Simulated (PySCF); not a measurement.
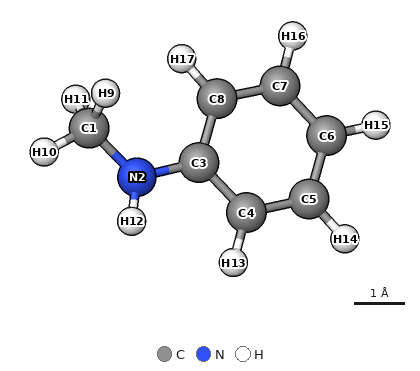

Fig. 1: The input geometry (ball-and-stick view, seen at a tilt; atoms are numbered from 1 in the order of the input). Bond lengths as drawn: C–C 1.39 to 1.41 Å, C–H 1.09 to 1.11 Å, C–N 1.37 to 1.43 Å and H–N 1.01 Å.

**NMR shielding calculation, with input and output: C7H9N**

C7H9N, computed with GIAO WP04/pcSseg-1 NMR shielding, non-relativistic, IEF-PCM chloroform (PySCF 2.14.0).

The geometry comes from this level: PBE0-D3(BJ)/def2-SVP. Figures and captions count atoms from 1; the log counts them from 0 in places.

The input:
```
{"job": {"xc": "WP04", "basis": "pcSseg-1", "solvent": "chloroform", "kind": "nmr", "pop": true}, "charge": 0, "multiplicity": 1}
C      2.604249    -0.498404    -0.115441
N      1.606810     0.493175    -0.384936
C      0.267556     0.292827    -0.151654
C     -0.633316     1.372632    -0.251569
C     -1.992755     1.187236    -0.043687
C     -2.503752    -0.074547     0.269539
C     -1.619719    -1.145309     0.373404
C     -0.251556    -0.974450     0.172578
H      2.620916    -0.830282     0.941964
H      3.594668    -0.091189    -0.359230
H      2.458856    -1.395591    -0.741132
H      1.910408     1.456125    -0.398146
H     -0.248454     2.365933    -0.500891
H     -2.665912     2.044394    -0.127711
H     -3.573791    -0.217138     0.431715
H     -1.996735    -2.141062     0.621347
H      0.415528    -1.832318     0.266640
```

The first line tells a small driver script what to run in PySCF; the rest is the geometry in Å.

Machine: 1 CPU thread, shared host.

Run as:
```bash
OMP_NUM_THREADS=1 python <driver script> task.json out
```

Output:
```
coarse grid: 14248 points
cycle   1  E = -334.7652439358  dE =  1.048e+00  |g| = 6.618e-01  |ddm| = 4.048e+00
cycle   2  E = -334.7369281275  dE =  2.832e-02  |g| = 7.501e-01  |ddm| = 1.401e+00
cycle   3  E = -334.8801523417  dE = -1.432e-01  |g| = 7.338e-02  |ddm| = 7.201e-01
cycle   4  E = -334.8808901697  dE = -7.378e-04  |g| = 4.515e-02  |ddm| = 8.587e-02
cycle   5  E = -334.8814163962  dE = -5.262e-04  |g| = 9.454e-03  |ddm| = 4.757e-02
cycle   6  E = -334.8814345704  dE = -1.817e-05  |g| = 5.305e-03  |ddm| = 1.183e-02
cycle   7  E = -334.8814409526  dE = -6.382e-06  |g| = 6.106e-04  |ddm| = 4.173e-03
final grid: 137800 points
cycle   8  E = -334.9511497134  dE = -7.303e-05  |g| = 8.316e-03  |ddm| = 7.329e-02
cycle   9  E = -334.9511450445  dE =  4.669e-06  |g| = 9.493e-03  |ddm| = 1.629e-02
cycle  10  E = -334.9511677310  dE = -2.269e-05  |g| = 7.482e-04  |ddm| = 8.343e-03
cycle  11  E = -334.9511678281  dE = -9.709e-08  |g| = 3.741e-04  |ddm| = 8.100e-04
cycle  12  E = -334.9511678589  dE = -3.073e-08  |g| = 6.567e-05  |ddm| = 3.046e-04
cycle  13  E = -334.9511678596  dE = -7.119e-10  |g| = 3.687e-05  |ddm| = 7.835e-05
cycle  14  E = -334.9511678599  dE = -3.379e-10  |g| = 5.926e-06  |ddm| = 3.086e-05
```

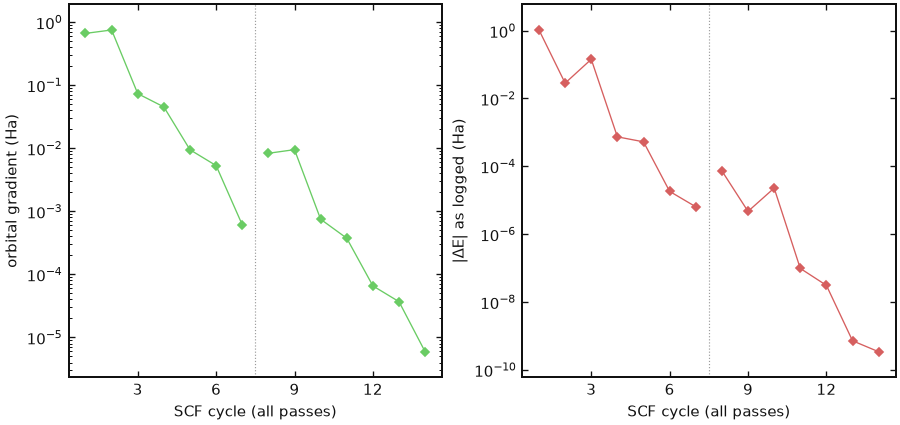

Fig. 2: Convergence of the self-consistent field: orbital gradient and size of the energy change against the SCF cycle. The dotted line marks the change from a coarse to the final integration grid. The first 7 cycles use a coarse grid, the final grid takes over at cycle 8, and the field converges after 14 cycles in all.

```
converged SCF energy = -334.9511678599

GIAO shielding tensors (ppm)
atom      isotropic    diamagn.    paramagn.     s11        s22        s33       span
  0 C      140.519     243.769    -103.249    117.056    136.070    168.432     51.376
  1 N      174.804     327.625    -152.821    135.033    157.449    231.930     96.897
  2 C       18.500     255.225    -236.724    -64.119    -15.412    135.031    199.150
  3 C       54.915     255.366    -200.451    -34.384     50.464    148.664    183.048
  4 C       38.477     253.857    -215.380    -73.152     27.784    160.798    233.950
  5 C       52.476     254.671    -202.195    -51.174     45.884    162.718    213.892
  6 C       37.776     253.875    -216.099    -75.066     26.942    161.451    236.517
  7 C       60.099     256.470    -196.371    -31.661     48.105    163.853    195.514
  8 H       28.942      29.342      -0.400     25.457     26.341     35.027      9.570
  9 H       28.735      26.200       2.535     24.290     27.223     34.691     10.400
 10 H       28.761      29.379      -0.618     25.317     26.353     34.612      9.296
 11 H       27.984      34.882      -6.898     18.826     29.297     35.828     17.002
 12 H       25.227      33.080      -7.852     21.260     25.049     29.373      8.113
 13 H       24.615      29.726      -5.111     21.489     25.030     27.327      5.837
 14 H       25.092      29.629      -4.538     22.042     25.973     27.260      5.218
 15 H       24.535      30.536      -6.000     21.416     24.702     27.487      6.071
 16 H       25.318      34.526      -9.208     21.007     24.679     30.267      9.260
```

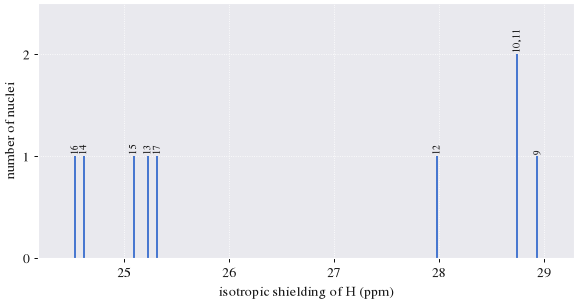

Fig. 3: Isotropic shieldings of the hydrogen nuclei in this fixed geometry, labelled by atom number; shielding grows to the right, so chemical shift grows to the left. The least shielded is H16 (24.5 ppm), the most shielded H9 (28.9 ppm).

Key numbers:

| quantity | value |
| --- | --- |
| outcome | converged |
| total energy | −334.951168 hartree |
| HOMO | −6.83 eV |
| LUMO | −2.10 eV |
| dipole moment | 2.49 D |
| isotropic shielding, C | 18.5 to 140.5 ppm |
| isotropic shielding, N | 174.8 ppm |
| isotropic shielding, H | 24.5 to 28.9 ppm |
| wall time | 23 s |
| peak memory | 1.1 GiB |

Hardware: one thread of Arm Neoverse V1. The machine was shared with other jobs.
